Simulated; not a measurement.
# 1T-PbO₂ monolayer: electron bands

1T-PbO₂ monolayer; a = 3.399 Å in the plane. These bands were computed with PBE (a plane-wave cutoff of 420 eV and 18 × 18 × 1 k-points). Zero is the top of the valence band.

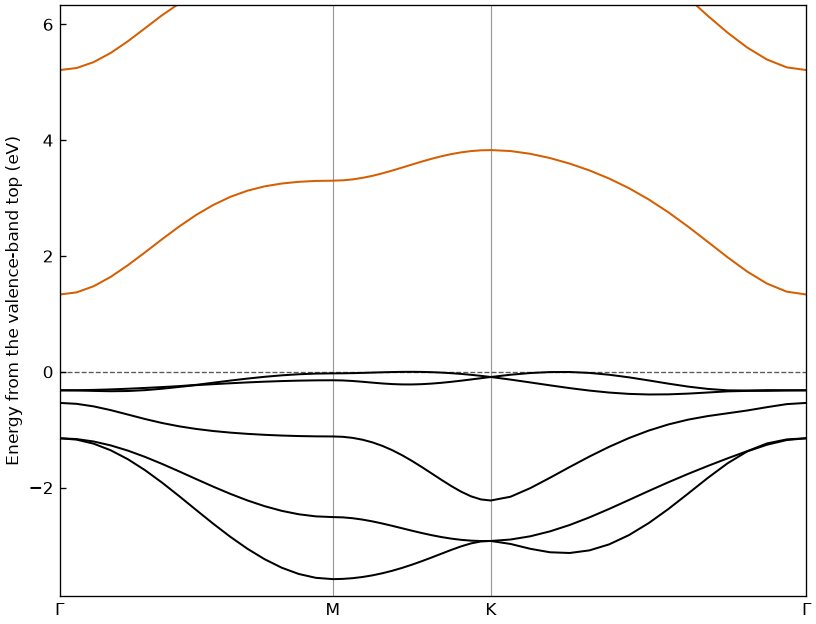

Along this path the valence-band top lies between M and K (about 50 % of the way from M) and the conduction-band bottom at Γ. The gap between them is 1.33 eV and indirect; the smallest vertical gap is 1.65 eV, at Γ. Another maximum, between K and Γ (about 25 % of the way from K), lies only 3 meV lower. The uppermost set of filled bands, five in number, spans 3.6 eV on these lines. Gaps from PBE tend to fall short of measured ones, often by a third or more. Spin–orbit coupling is left out.

The run (SCF, bands and DOS, PBE-D3(BJ), PbO2, 3 atoms, k-mesh 18×18×1, cutoff 420 eV) took 36 s on 2 threads of Arm Neoverse N1, shared host.
